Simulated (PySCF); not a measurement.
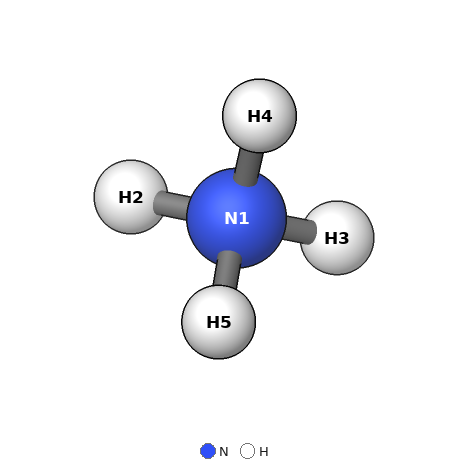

Numbered structure. The species has charge +1 and is a spin singlet. Computed geometry: PBE0-D3(BJ)/def2-SVP optimisation. No frequency run is at hand to confirm it as a minimum.

### Describe the coordination of atom 1.

N1 has 4 neighbours (H2 at 1.03, H3 at 1.03, H4 at 1.03, H5 at 1.03 Å); the arrangement is tetrahedral.

Time and hardware: the PBE0-D3(BJ)/def2-SVP geometry optimisation behind this (5 atoms in its input) took 0.6 s on one thread (processor not recorded).
